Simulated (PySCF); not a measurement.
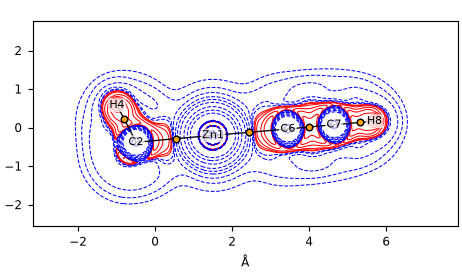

ZnMe(CCH) (C$_{3}$H$_{4}$Zn). Negative Laplacian of the density (−∇²ρ) in the plane of Zn1, C2, H4, C6, C7 and H8 (solid red lines positive, dashed blue lines negative, contours at ±0.02 to ±8 a.u.), with bond paths and bond critical points (dots).

PySCF calculation, PBE0/def2-SVP, gas phase; geometry: GFN2-xTB. No frequency check shows the geometry to be a minimum. GFN2-xTB bond lengths at metals and heavier atoms can be off by up to 0.1 Å and shapes distorted, which carries into these values.

Input script:

```python
import numpy as np
from pyscf import gto, scf, dft
from pyscf.scf import atom_ks, atom_hf
from scipy.linalg import block_diag

def solve(mol, dm0=None, hcore=None):
    mf = (dft.UKS if mol.spin else dft.RKS)(mol, xc='pbe0')
    mf.grids.level = 3
    mf = mf.density_fit(auxbasis='def2-universal-jkfit')
    mf.conv_tol, mf.max_cycle = 1e-8, 80
    if hcore is not None:
        mf.get_hcore = lambda *args: hcore
    mf.kernel(dm0)
    if not mf.converged:
        mf = mf.newton().run(mf.mo_coeff, mf.mo_occ, max_cycle=30)
    assert mf.converged, 'SCF not converged'
    return mf

mol = gto.M(atom='''
Zn     0.29986     0.00112    -0.00146
C      2.30590    -0.00261     0.00214
H      2.71127     0.97313     0.26914
H      2.71398    -0.25606    -0.96913
H      2.71111    -0.72011     0.70812
C     -1.65288    -0.00169     0.00451
C     -2.85645    -0.00007    -0.00116
H     -3.91162    -0.00433     0.00278
''', basis='def2-svp', charge=0, spin=0, verbose=4)
mf = solve(mol)
mf.analyze()
# spherically averaged free atoms, for the promolecule
atm = atom_ks.get_atm_nrks(mol, xc='pbe0')
pro = block_diag(*[(atm[a[0]][2] * atm[a[0]][3]) @ atm[a[0]][2].T for a in mol._atom])
np.savez('result.npz', e=mf.e_tot, c=mf.mo_coeff, occ=mf.mo_occ, eps=mf.mo_energy, pro=pro, dip=mf.dip_moment(verbose=0), s2=mf.spin_square()[0])
```

Launched as:

```sh
OMP_NUM_THREADS=1 python input.py
```

The run took 8.2 s on 1 thread of Arm Neoverse V2 (shared host), peak memory 0.39 GiB.

Partitions, critical points and surface values were worked out afterwards from this run's density.

Question: Sort the bonds in the plane by the sign of ∇²ρ at their critical points.

Answer: Concentrated (∇²ρ < 0): C6–C7 (−1.19 a.u.); C7–H8 (−1.20 a.u.); C2–H4 (−0.97 a.u.). Depleted (∇²ρ > 0): Zn1–C6 (+0.31 a.u., H = −0.031); Zn1–C2 (+0.21 a.u., H = −0.032). A positive Laplacian with negative H is typical of metal–ligand bonds.

Question: Where along C7–H8 does the critical point lie?

Answer: 0.69 Å from C7 and 0.37 Å from H8.
